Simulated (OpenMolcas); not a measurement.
# Single-point calculation of AlH$_{3}$ (charge −1)

The run: single-point calculation of AlH$_{3}$, charge −1, multiplicity 4, SMILES [AlH3-]. Method and program: CASPT2/3-21G (OpenMolcas 26.06).

The geometry is that of the parent species in another charge or spin state. The geometry comes from this level: GFN2-xTB.

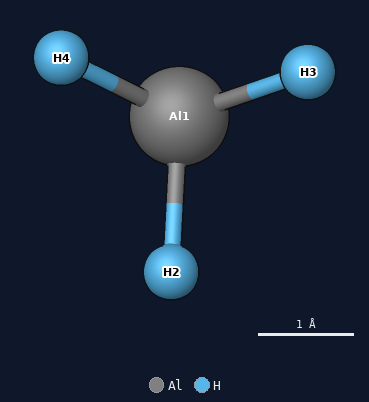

**Figure 1.** The input geometry (ball-and-stick view, seen at a tilt; atoms are numbered from 1 in the order of the input). Sticks mark near contacts. Bond lengths as drawn: Al–H 1.68 to 1.69 Å.

**Input file**
```
* AlH3 CASPT2
&GATEWAY
BasLib=$CurrDir
Coord
4
bohr
Al    -0.30435929     0.86048679    -0.58063725
H      0.89179955     1.42498578     2.31385626
H     -2.55133814    -1.29230811     0.09543117
H      1.96389788    -0.99316446    -1.82866907
Basis=3-21G
Group=NoSym
&SEWARD
&RASSCF
FileOrb=$CurrDir/step2.RasOrb
Spin=4
Nactel=7 0 0
Inactive=5
Ras2=7
OrbListing=Nothing
OrbAppear=Compact
&CASPT2
IPEA=0.25
Imaginary=0.1
Frozen=5
```

Run on 1 thread of Arm Neoverse V1, 112 GiB of memory available, shared host.

Run as:
```bash
export MOLCAS_MEM=1860
pymolcas step3.inp > step3.log
```

**The program's output**
```
--- Start Module: gateway ---

                                              &GATEWAY

                       available to each process: 1.9 GB of memory, 1 thread

 Basis Set     1 Label: AL.3-21G
 Basis set is read from library:.
 basistype.tbl is not found

 Basis Set     2 Label: H.3-21G
 Basis set is read from library:.
 basistype.tbl is not found

++    Symmetry information:
      ---------------------

                    Character Table for C1

                             E
                    a        1  x, y, xy, Rz, z, xz, Ry, yz, Rx, I
--

++    Basis set information:
      ----------------------

      Basis set label: AL.3-21G.........

      Electronic valence basis set:
      ------------------
      Associated Effective Charge  13.000000 au
      Associated Actual Charge     13.000000 au
      Nuclear Model: Point charge

      Shell  nPrim  nBasis  Cartesian Spherical Contaminant
         s       9       4        X
         p       6       3        X

      Basis set label: H.3-21G.........

      Electronic valence basis set:
      ------------------
      Associated Effective Charge   1.000000 au
      Associated Actual Charge      1.000000 au
      Nuclear Model: Point charge

      Shell  nPrim  nBasis  Cartesian Spherical Contaminant
         s       3       2        X
--

++    Molecular structure info:
      -------------------------

                    ************************************************
                    **** Cartesian Coordinates / bohr, angstrom ****
                    ************************************************

     Center  Label                x              y              z                     x              y              z
        1      AL1             -0.304359       0.860487      -0.580637             -0.161060       0.455350      -0.307260
        2      H2               0.891800       1.424986       2.313856              0.471920       0.754070       1.224440
        3      H3              -2.551338      -1.292308       0.095431             -1.350110      -0.683860       0.050500
        4      H4               1.963898      -0.993164      -1.828669              1.039250      -0.525560      -0.967690

                    ***************************************
                    *    InterNuclear Distances / bohr    *
                    ***************************************

               1 AL1           2 H2            3 H3            4 H4
    1 AL1      0.000000
    2 H2       3.182381        0.000000
    3 H3       3.184416        4.915312        0.000000
    4 H4       3.184116        4.915014        4.917215        0.000000

                    *******************************************
                    *    InterNuclear Distances / angstrom    *
                    *******************************************

               1 AL1           2 H2            3 H3            4 H4
    1 AL1      0.000000
    2 H2       1.684043        0.000000
    3 H3       1.685121        2.601071        0.000000
    4 H4       1.684962        2.600913        2.602078        0.000000
--

            Nuclear Potential Energy             12.86040912 au

--- Stop Module: gateway /rc=_RC_ALL_IS_WELL_ ---

--- Start Module: seward ---

                                              &SEWARD

                       available to each process: 1.9 GB of memory, 1 thread

               SEWARD will generate:
                  Multipole Moment integrals up to order  2
                  Kinetic Energy integrals
                  Nuclear Attraction integrals (point charge)
                  One-Electron Hamiltonian integrals
                  Velocity integrals
                  Orbital angular momentum around ( -0.2635   0.7449  -0.5026 )
                  Velocity quadrupole around ( -0.2635   0.7449  -0.5026 )
                  Two-Electron Repulsion integrals

                   Integrals are discarded if absolute value <: 1.00E-14
                   Integral cutoff threshold is set to       <: 1.00E-16

            Nuclear Potential Energy             12.86040912 au

      Basis set specifications :
      Symmetry species         a
      Basis functions           19

--- Stop Module: seward /rc=_RC_ALL_IS_WELL_ ---

--- Start Module: rasscf ---

                                              &RASSCF

                       available to each process: 1.9 GB of memory, 1 thread

      Header of the ONEINT file:
      --------------------------

      OrdInt status: non-squared

      Cartesian coordinates in angstrom:
      -----------------------------------------------------
      No.  Label        X            Y            Z
      -----------------------------------------------------
       1   AL1       -0.16106000   0.45535000  -0.30726000
       2   H2         0.47192000   0.75407000   1.22444000
       3   H3        -1.35011000  -0.68386000   0.05050000
       4   H4         1.03925000  -0.52556000  -0.96769000
      -----------------------------------------------------
      Nuclear repulsion energy =   12.86040912

++    Wave function specifications:
      -----------------------------

      Number of closed shell electrons          10
      Number of electrons in active shells       7
      Max number of holes in RAS1 space          0
      Max nr of electrons in RAS3 space          0
      Number of inactive orbitals                5
      Number of active orbitals                  7
      Number of secondary orbitals               7
      Spin quantum number                      1.5
      State symmetry                             1
--

++    Orbital specifications:
      -----------------------

      Symmetry species                           1
                                                 a
      Frozen orbitals                            0
      Inactive orbitals                          5
      Active orbitals                            7
      RAS1 orbitals                              0
      RAS2 orbitals                              7
      RAS3 orbitals                              0
      Secondary orbitals                         7
      Deleted orbitals                           0
      Number of basis functions                 19
--

++    CI expansion specifications:
      ----------------------------

      Number of CSFs                           392
      Number of determinants                   441
      Number of root(s) required                 1
      Root chosen for geometry opt.              1
      CI root used                               1

      highest root included in the CI            1
      max. size of the explicit Hamiltonian    200
--

++    Optimization specifications:
      ----------------------------

      RASSCF algorithm: Conventional
      Maximum number of macro iterations       200
      Maximum number of SX iterations          100
      Threshold for RASSCF energy            1.000E-08
      Threshold for max MO rotation          1.000E-01
      Threshold for max BLB element          1.000E-04
      Level shift parameter                  5.000E-01
      Make Quasi-Newton update
--

      The MO-coefficients are taken from the file:
      step2.RasOrb
      Title: RASSCF average (pseudo-natural) orbitals

      Total molecular charge   -1.00

      ************************************************************************************************************************
      *                                            Wave function control section                                             *
      ************************************************************************************************************************

                                         RASSCF iterations: Energy and convergence statistics
                                         ----------------------------------------------------

          iter iter root      energy       change     param      element    value   shift minimum  type update hh:mm:ss
 Nr of preliminary CI iterations:   4
        1   1    4    1  -242.07732725    0.00E+00  -2.43E-04    9  19 1 -4.49E-05   0.28   0.00    SX    NO    0:00:00
        2   1    4    1  -242.07732727   -1.58E-08*  7.43E-05    8  18 1  8.61E-06   0.28   0.00    SX    NO    0:00:00
        3   1    3    1  -242.07732727   -1.87E-09   2.69E-05    7  14 1 -4.93E-06   0.28   0.00    SX    NO    0:00:00
        4   4    4    1  -242.07732763   -3.63E-07* -1.15E-04    9  18 1 -2.99E-05   0.28   0.00    SX    NO    0:00:00
        5   1    3    1  -242.07732764   -4.81E-09  -4.61E-05    9  18 1 -6.27E-06   0.28   1.36    QN   YES    0:00:00
      Convergence after  5 iterations
        6   1    3    1  -242.07732764   -5.44E-10  -4.61E-05    6  13 1 -2.47E-06   0.28   1.36    QN   YES    0:00:00

      ************************************************************************************************************************
                                                      Wave function printout:
                       occupation of active orbitals, and spin coupling of open shells (u,d: Spin up or down)
      ************************************************************************************************************************

      Note: transformation to natural orbitals
      has been made, which may change the order of the CSFs.

      printout of CI-coefficients larger than  0.05 for root  1
      energy=    -242.077328
      conf/sym  1111111     Coeff  Weight
             1  22uuu00  -0.96585 0.93287
             5  2u2u0u0  -0.11203 0.01255
             9  u22u00u  -0.09652 0.00932
            38  202uu0u  -0.06425 0.00413
            40  ud2uuu0  -0.06654 0.00443
           181  20uuu20  -0.07439 0.00553
           187  20uuu02  -0.06494 0.00422
           193  uduuudu  -0.05160 0.00266
           195  uduuuud  -0.07176 0.00515

      Natural orbitals and occupation numbers for root  1
      sym 1:   1.962897   1.934888   1.028928   1.000391   0.978137   0.049106   0.045654

      ************************************************************************************************************************
      *                                                    Final results                                                     *
      ************************************************************************************************************************

++    Final optimization conditions:
      ------------------------------

      Average CI energy                            -242.07732764
      RASSCF energy for state  1                   -242.07732764
      Super-CI energy                                -0.00000000
      RASSCF energy change                            0.00000000
      Max change in MO coefficients              -6.786E-05
      Max non-diagonal density matrix element    -4.611E-05
      Maximum BLB matrix element                 -2.470E-06
      (orbital pair   6,  13 in symmetry   1)
      Norm of electronic gradient            5.371E-06
--

      Final state energy(ies):
      ------------------------

::    RASSCF root number  1 Total energy:   -242.07732764
      Von Neumann Entropy (Root   1) =  1.82637

      Mulliken population analysis for root number:  1
      -----------------------------------------------

++    Molecular charges:
      ------------------

      Mulliken charges per centre
      ---------------------------

                AL1     H2      H3      H4
      Total   13.7767  1.1428  1.1422  0.9383

      N-E     -0.7767 -0.1428 -0.1422  0.0617

      Total electronic charge=   17.000000

      Total            charge=   -1.000000
--

      Expectation values of various properties for root number:  1
      -----------------------------------------------------------

++    Molecular properties:
      ---------------------

      Charge (e):
                      =   -1.0000
      Dipole Moment (debye):
      Origin of the operator (angstrom)=   -0.1394    0.3942   -0.2660
                   X=  2.3702E+00               Y= -2.0059E+00               Z= -1.2321E+00           Total=  3.3406E+00
      Center of Charge (angstrom)
                     X=   -0.63288490               Y=    0.81178230               Z=   -0.00946196
      Quadrupole Moment (debye*angstrom):
      Origin of the operator (angstrom)=   -0.1394    0.3942   -0.2660
                  XX= -2.7601E+01              XY= -2.3468E-01              XZ=  1.1094E+00              YY= -2.6499E+01
                  YZ= -3.2072E-01              ZZ= -2.8391E+01
      In traceless form (debye*angstrom)
                  XX= -1.5558E-01              XY= -3.5203E-01              XZ=  1.6641E+00              YY=  1.4970E+00
                  YZ= -4.8107E-01              ZZ= -1.3414E+00
--

      Mulliken spin population analysis for root number:  1
      ---------------------------------------------------

++    Molecular charges:
      ------------------

      Mulliken spin population per centre
      ---------------------------

                AL1     H2      H3      H4
      Total    1.9718  0.1042  0.1061  0.8179

      Total electronic spin=    3.000000
--

      Average orbitals are written to the RASORB file
      Natural orbitals for root   1 are written to the RASORB.1 file
      Spin density orbitals for root   1 are written to the SPDORB.1 file

--- Stop Module: rasscf /rc=_RC_ALL_IS_WELL_ ---

--- Start Module: caspt2 ---

                                              &CASPT2

                       available to each process: 1.9 GB of memory, 1 thread

 ###############################################################################
 ###    WARNING: User changed nr of frozen orbitals.                         ###
 ###############################################################################

++    Wave function specifications:
      -----------------------------

      Number of closed shell electrons           0
      Number of electrons in active shells       7
      Max number of holes in RAS1 space          0
      Max number of electrons in RAS3 space      0
      Number of inactive orbitals                0
      Number of active orbitals                  7
      Number of secondary orbitals               7
      Spin quantum number                      1.5
      State symmetry                             1
      Number of CSFs                           392
      Number of CASSCF root(s) available         1
      CASPT2 state passed to geometry opt.       1
      A file JOBMIX will be created
      This is a CASSCF or RASSCF reference function
--

++    Orbital specifications:
      -----------------------

      Symmetry species                           1
                                                 a
      Frozen orbitals                            5
      Inactive orbitals                          0
      Active orbitals                            7
      Secondary orbitals                         7
      Deleted orbitals                           0
      Number of basis functions                 19
--

++    CASPT2 specifications:
      ----------------------

      Type of calculation                        SS-CASPT2
      Fock operator                              state-specific
      IPEA shift                                 0.25
      Real shift                                 0.00
      Imaginary shift                            0.10
      The input orbitals will be transformed to quasi-canonical
--

--------------------------------------------------------------------------------
 Estimated memory requirements:
  POLY3 :                   285766
  RHS:                      314190
  SIGMA :                   259604
  PRPCTL:                        0
 Available workspace:    232483224

++ CASPT2 computation for group   1

********************************************************************************
 Multi-State initialization phase begins for group   1
--------------------------------------------------------------------------------
********************************************************************************
 Compute H0 matrices for state    1
--------------------------------------------------------------------------------
--------------------------------------------------------------------------------
 H0 matrices have been computed.

********************************************************************************
  CASPT2 EQUATION SOLUTION
--------------------------------------------------------------------------------

  Total nr of CASPT2 parameters:
   Before reduction:        3626
   After  reduction:        3626

 Variance of |WF0>:       0.0291364346

 The contributions to the second order correlation energy in atomic units.
-----------------------------------------------------------------------------------------------------------------------------
  IT.      VJTU        VJTI        ATVX        AIVX        VJAI        BVAT        BJAT        BJAI        TOTAL       RNORM
-----------------------------------------------------------------------------------------------------------------------------
   1     0.000000    0.000000   -0.006778    0.000000    0.000000   -0.008791    0.000000    0.000000   -0.015569    0.002952
   2     0.000000    0.000000   -0.006867    0.000000    0.000000   -0.008842    0.000000    0.000000   -0.015709    0.000314
   3     0.000000    0.000000   -0.006870    0.000000    0.000000   -0.008844    0.000000    0.000000   -0.015714    0.000051
   4     0.000000    0.000000   -0.006870    0.000000    0.000000   -0.008843    0.000000    0.000000   -0.015713    0.000008
   5     0.000000    0.000000   -0.006870    0.000000    0.000000   -0.008843    0.000000    0.000000   -0.015713    0.000001
-----------------------------------------------------------------------------------------------------------------------------

  FINAL CASPT2 RESULT:

      Reference energy:        -242.0773276399
      E2 (Non-variational):      -0.0157129911
      Shift correction:          -0.0000760963
      E2 (Variational):          -0.0157890873
      Total energy:            -242.0931167272
      Residual norm:              0.0000001789
      Reference weight:           0.99007

      Contributions to the CASPT2 correlation energy
      Active & Virtual Only:         -0.0157129911
      One Inactive Excited:           0.0000000000
      Two Inactive Excited:           0.0000000000

++ Denominators, etc.
--------------------------------------------------------------------------------------------------------------
 Report on small energy denominators, large coefficients, and large energy contributions.
CASE  SYMM ACTIVE-MIX  NON-ACTIVE INDICES          DENOMINATOR     RHS VALUE       COEFFICIENT     CONTRIBUTION
ATVX     1  Mu1.0001  Se1.013                       0.18667513     -0.00009434     -0.00050501      0.00000005
ATVX     1  Mu1.0001  Se1.014                       0.25356256      0.00000209     -0.00000547     -0.00000000
ATVX     1  Mu1.0001  Se1.015                       0.28612026      0.00033472      0.00055473      0.00000019
--

   (Skipping property calculation,
    use PROP keyword to activate)
--

  Total CASPT2 energies:
::    CASPT2 Root  1     Total energy:   -242.09311673

  A NEW JOBIPH FILE NAMED 'JOBMIX' IS PREPARED.
********************************************************************************
--- Stop Module: caspt2 /rc=_RC_ALL_IS_WELL_ ---

.##################.
.# Happy landing! #.
.##################.

    Timing: Wall=1.78 User=1.41 System=0.34
```

**Results in brief**

```json
{"quantity": "outcome", "value": "converged"}
{"quantity": "total energy", "value": "−242.093117 hartree"}
{"quantity": "CASSCF energy", "value": "−242.077328 hartree"}
{"quantity": "basis functions", "value": "19"}
{"quantity": "wall time", "value": "2 s"}
{"quantity": "peak memory", "value": "0.37 GiB"}
```
